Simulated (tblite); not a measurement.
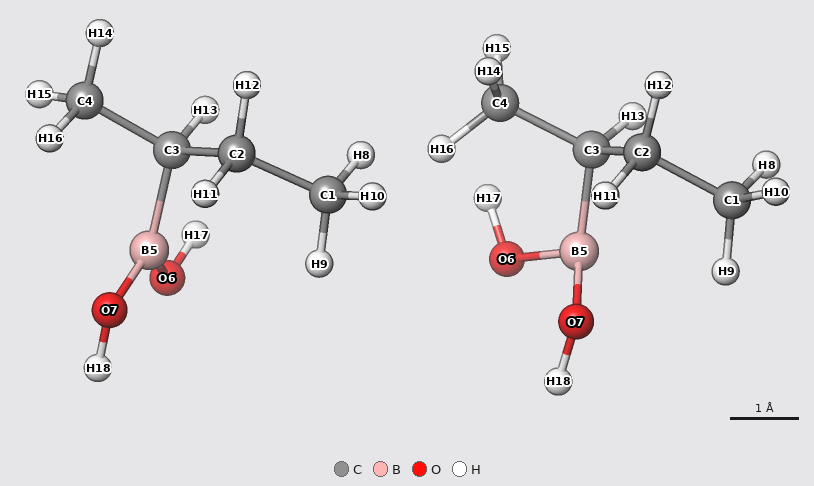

Two geometries of C$_{4}$H$_{11}$BO$_{2}$, drawn at one scale. One is the start of a relaxation, the other its converged end. Style: ball-and-stick. Shown at a tilt.

All numbers below come from tblite 0.8.0, GFN2-xTB geometry optimisation, gas phase. 

**Which geometry has the lower energy?**

The left one is the relaxed one. The energy falls by 1.476 eV in 185 geometry steps. The atom that moves furthest after the best rigid fit is H17 (1.84 Å). By element the largest moves are H 1.84 Å, O 1.05 Å, C 0.37 Å, B 0.34 Å. Near-neighbour distances that change, for instance: B5–O6 1.485 → 1.363 Å, B5–O7 1.463 → 1.347 Å, C2–C3 1.473 → 1.536 Å, C2–H11 1.136 → 1.091 Å. Bond angles that change, for instance: C3–B5–O6 112.9° → 123.5°, B5–C3–H13 104.1° → 110.2°, B5–O6–H17 110.5° → 116.4°. Among other motions, groups turn about C3–C4 by about 55°. Cost: 1.8 s on 1 thread of Arm Neoverse N1, on a shared host.
